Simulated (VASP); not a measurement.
# How biaxial strain in the (110) plane changes Nb

How do stress and energy of Nb follow biaxial strain in the (110) plane?

Main program and level: VASP 6.6.1; PBEsol; plane waves and PAW (Nb_sv), in the first sound run; inputs show where later runs differ.

## (1) The starting structure

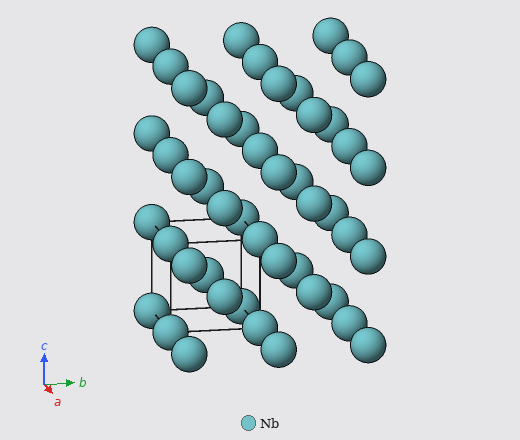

The cell as given, slightly off an axis (niobium teal). 2×2×3 cells are drawn. This picture shows the conventional cell, with its axes. Some periodic images of atoms are drawn too.

## (2) Relax the crystal, PBEsol

The series starts from the cell that this level prefers, so that zero strain is near zero stress.

This step took 2 runs in a row; the last is shown.

Level: PBEsol; plane waves and PAW (Nb_sv).

INCAR

```
SYSTEM = Nb
PREC = Accurate
ENCUT = 450
EDIFF = 1E-07
NELM = 120
ISMEAR = 1
SIGMA = 0.15
LREAL = .FALSE.
ALGO = Normal
GGA = PS
NBANDS = 12
LASPH = .TRUE.
LORBIT = 11
LWAVE = .FALSE.
LCHARG = .FALSE.
KPAR = 8
IBRION = 2
NSW = 40
ISIF = 3
EDIFFG = -0.005
POTIM = 0.4
```

POSCAR

```
Nb
1.0
   -1.6345591088      1.6345591088      1.6345591088
    1.6345591088     -1.6345591088      1.6345591088
    1.6345591088      1.6345591088     -1.6345591088
Nb
1
Direct
    0.0000000000      0.0000000000      0.0000000000
```

KPOINTS

```
Automatic mesh
0
Gamma
25 25 25
0 0 0
```

PAW data sets: Nb_sv (PBE family, release 64).

Run with:

```console
$ mpirun -np 8 vasp_std
```

What it wrote:

```text
[banner, memory and clock lines left out]
running    8 mpi-ranks, on    1 nodes
[...]
|                                                                             |
|           W    W    AA    RRRRR   N    N  II  N    N   GGGG   !!!           |
|           W    W   A  A   R    R  NN   N  II  NN   N  G    G  !!!           |
|           W    W  A    A  R    R  N N  N  II  N N  N  G       !!!           |
|           W WW W  AAAAAA  RRRRR   N  N N  II  N  N N  G  GGG   !            |
|           WW  WW  A    A  R   R   N   NN  II  N   NN  G    G                |
|           W    W  A    A  R    R  N    N  II  N    N   GGGG   !!!           |
|                                                                             |
|     For optimal performance we recommend to set                             |
|       NCORE = 2 up to number-of-cores-per-socket                            |
|     NCORE specifies how many cores store one orbital (NPAR=cpu/NCORE).      |
|     This setting can greatly improve the performance of VASP for DFT.       |
[...]
DAV:   6    -0.109500289560E+02   -0.31637E-06   -0.26719E-07 12044   0.626E-03    0.569E-04
DAV:   7    -0.109500289750E+02   -0.19048E-07   -0.27704E-08  6880   0.166E-03
   2 F= -.10950029E+02 E0= -.10950036E+02  d E =0.108156E-05
 trial-energy change:    0.000001  1 .order    0.000002   -0.000010    0.000013
 step:   0.4654(harm=  0.4313)  dis= 0.00000  next Energy=   -10.950032 (dE=-0.242E-05)
[...]
N       E                     dE             d eps       ncg     rms          rms(c)
DAV:   1    -0.109500796461E+02   -0.50690E-04   -0.13106E-03 14540   0.506E-01    0.566E-02
DAV:   2    -0.109500373872E+02    0.42259E-04   -0.10090E-04 15476   0.130E-01    0.165E-02
DAV:   3    -0.109500320600E+02    0.53272E-05   -0.36644E-05 19804   0.602E-02    0.102E-02
DAV:   4    -0.109500322982E+02   -0.23823E-06   -0.82062E-07 14320   0.938E-03    0.512E-03
DAV:   5    -0.109500326856E+02   -0.38739E-06   -0.25081E-06 18160   0.106E-02    0.227E-03
DAV:   6    -0.109500324702E+02    0.21546E-06   -0.70846E-08  8476   0.338E-03    0.333E-04
DAV:   7    -0.109500324506E+02    0.19594E-07   -0.15123E-08  5932   0.159E-03
   3 F= -.10950032E+02 E0= -.10950041E+02  d E =-.239399E-05
[...]
reached required accuracy - stopping structural energy minimisation
```

The job ended after 39 s (8 MPI ranks of Intel Xeon Platinum 8259CL at 2.50GHz (Skylake/Cascade Lake), shared host; peak memory 1.4 GiB).

Lines that name or quote the potential files are left out of all logs, and their timing lines are given in words.

OUTCAR, selected parts (step 2):

```text
  Total        0.0002542      0.0002542      0.0002542      0.0000000     -0.0000000     -0.0000000
  in kB        0.0233255      0.0233255      0.0233255      0.0000000     -0.0000000     -0.0000000
  external PRESSURE =       0.0233255 kB  Pullay stress =       0.0000000 kB

 POSITION                                       TOTAL-FORCE (eV/Angst)
 -----------------------------------------------------------------------------------
     -0.00000      0.00000      0.00000        -0.000000     -0.000000     -0.000000
 -----------------------------------------------------------------------------------
    total drift:                                0.000000      0.000000      0.000000

  FREE ENERGIE OF THE ION-ELECTRON SYSTEM (eV)
  ---------------------------------------------------
  free  energy   TOTEN  =       -10.9500324506 eV

  energy  without entropy=      -10.9500593716  energy(sigma->0) =      -10.95004142

 reached required accuracy - stopping structural energy minimisation

[... 3 further parts left out ...]
[key lines of the parts left out:]
E-fermi :  11.4735
```

This run gave:

| Quantity | Value |
| --- | --- |
| energy(sigma→0) of the program | -10.9500 eV |
| stress, compression positive | 0.00 along [110], 0.00 across it (mean), GPa |
| volume | 17.460 Å³ |
| ionic steps | 3 |

## (3) Strain along the normal, PBEsol

One member in full: the plane is strained by 2 %, and the strain along the normal is moved by secant steps until the normal stress is under 0.012 GPa or five steps are spent; the atoms relax at each step.

This step took 4 runs, each at a new trial strain with the atoms of the one before; the last is shown.

Level: PBEsol; plane waves and PAW (Nb_sv).

INCAR: that of step 2 with these lines changed.

```diff
@@ -15,7 +15,7 @@
 LCHARG = .FALSE.
-KPAR = 8
-IBRION = 2
-NSW = 40
-ISIF = 3
-EDIFFG = -0.005
-POTIM = 0.4
+KPAR = 2
+IBRION = 1
+NSW = 25
+ISIF = 2
+EDIFFG = -0.004
+POTIM = 0.3
```

POSCAR

```
Nb
1.0
   -1.6669695810      1.6669695810      1.6669695810
    1.6669695810     -1.6669695810      1.6669695810
    1.5808260000      1.5808260000     -1.6669695810
Nb
1
Direct
    0.0000000000      0.0000000000      0.0000000000
```

KPOINTS is that of step 2.

Run with:

```console
$ mpirun -np 2 vasp_std
```

What it wrote:

```text
[banner, memory and clock lines left out]
running    2 mpi-ranks, on    1 nodes
[...]
[... a notice as in an earlier step ...]

 LDA part: xc-table for (Slater+PW92), standard interpolation
 POSCAR, INCAR and KPOINTS ok, starting setup
[...]
entering main loop
       N       E                     dE             d eps       ncg     rms          rms(c)
DAV:   1     0.104405053370E+03    0.10441E+03   -0.67517E+03 53316   0.972E+02
DAV:   2    -0.744945993104E+01   -0.11185E+03   -0.10782E+03 58356   0.361E+02
DAV:   3    -0.112015553741E+02   -0.37521E+01   -0.36052E+01 75616   0.580E+01
DAV:   4    -0.114066652670E+02   -0.20511E+00   -0.20402E+00 72432   0.124E+01
[...]
DAV:  11    -0.109465513684E+02    0.50407E-05   -0.23560E-06 71500   0.227E-02    0.478E-03
DAV:  12    -0.109465508272E+02    0.54120E-06   -0.37937E-07 64792   0.996E-03    0.108E-03
DAV:  13    -0.109465507918E+02    0.35454E-07   -0.86281E-09 36220   0.114E-03
   1 F= -.10946551E+02 E0= -.10946627E+02  d E =-.109466E+02
 BRION: g(F)=  0.000E+00 g(S)=  0.000E+00
 reached required accuracy - stopping structural energy minimisation
```

Elapsed: 2.4 min, on 2 MPI ranks; peak memory 0.85 GiB; 4.7 min of CPU time.

Parts of OUTCAR (step 3):

```text
  Total       -0.0294843     -0.0294843     -0.3215254      0.0289202      0.0000000      0.0000000
  in kB       -2.6884487     -2.6884487    -29.3174674      2.6370103      0.0000000      0.0000000
  external PRESSURE =     -11.5647883 kB  Pullay stress =       0.0000000 kB

 POSITION                                       TOTAL-FORCE (eV/Angst)
 -----------------------------------------------------------------------------------
      0.00000      0.00000      0.00000         0.000000      0.000000      0.000000
 -----------------------------------------------------------------------------------
    total drift:                                0.000000     -0.000000      0.000000

  FREE ENERGIE OF THE ION-ELECTRON SYSTEM (eV)
  ---------------------------------------------------
  free  energy   TOTEN  =       -10.9465507918 eV

  energy  without entropy=      -10.9467786596  energy(sigma->0) =      -10.94662675

[... 1 part as in an earlier step ...]

[... 3 further parts left out ...]
[key lines of the parts left out:]
E-fermi :  11.3901
```

This run gave:

```
energy(sigma→0) of the program : -10.9466 eV
stress, compression positive   : -0.01 along [110], -1.73 across it (mean), GPa
ionic steps                    : 1
```

## (4) The table

The other members went through these steps as far as the tables show, with the same cutoff and, step by step, the same mesh; 28 runs are not shown. The session took 3.1 core hours (wall time by ranks) on a shared machine.

| in-plane strain (%) | strain along the normal (%) | in-plane stress, tension positive (GPa) | energy above the unstrained row (meV/atom) |
| --- | --- | --- | --- |
| -2.000 | 2.994 | -2.994 | 7.155 |
| -1.500 | 2.198 | ? | ? |
| -1.000 | 1.459 | -1.516 | 1.866 |
| -0.500 | 0.745 | -0.711 | 0.500 |
| 0 | 0.000 | -0.006 | 0.000 |
| 0.500 | -0.787 | 0.567 | 0.216 |
| 1.000 | -1.638 | 0.948 | 0.980 |
| 1.500 | -2.518 | 1.211 | 2.054 |
| 2.000 | -3.271 | 1.732 | 3.397 |

## (5) A fit to the known rows

Fitting a parabola to the 8 known rows (e: strain in %) gives stress = − 0.1515 e² + 1.176 e − 0.07522 in GPa; the residuals are 0.079 GPa r.m.s.

For the withheld row, e = -1.5, the fit gives -2.180 GPa.

## (6) The withheld row

The calculation gives -2.295 GPa, so the prediction is 0.115 GPa too high, within twice the residual of the fit.

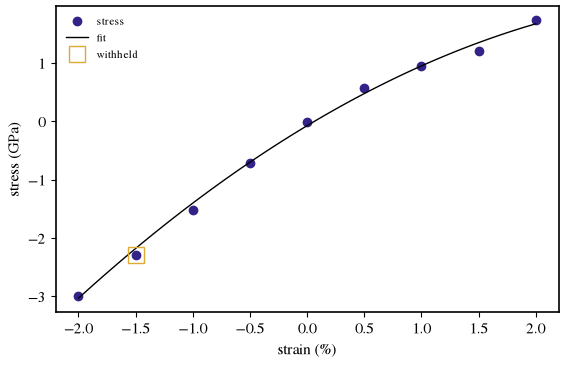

The rows, the fit and the withheld row.

Slopes at zero strain, from cubics through all rows: strain ratio -1.552, stress over strain 123 GPa (the cubic misses the stress by 0.08 GPa r.m.s., so this slope is good to some per cent only).

## (7) Summary of results

```
error of the predicted stress      : 0.115 GPa
ratio of normal to in-plane strain : -1.552
biaxial modulus                    : 123 GPa
```

In words: As a check, the curvature of the energy gives 133 GPa for the same modulus (energy per volume = M × strain²), 8 % from the slope of the stress. The energy also has a linear term worth 0.14 GPa that the stress column lacks, a mark of the finite basis or of the smearing. These are static values: temperature and zero-point motion are left out. In a metal the slopes also depend on mesh and smearing, which were held through the series.

[Lines on the potential files, build, host, timing and source positions are cut from VASP's logs without a mark.]

[Logs are printed without paths, hosts, clocks, repeated set-up lines and the standing remarks that a program may print on its own settings, such as how far it seeks lower states.]

[Hosts, paths, dates, database ids (printed as entryN), source tags and the programs' standing remarks are cut or masked in the printed files.]

[In band tables of VASP the shares of atoms and orbitals are scaled to a sum of 1 inside the atoms' spheres.]
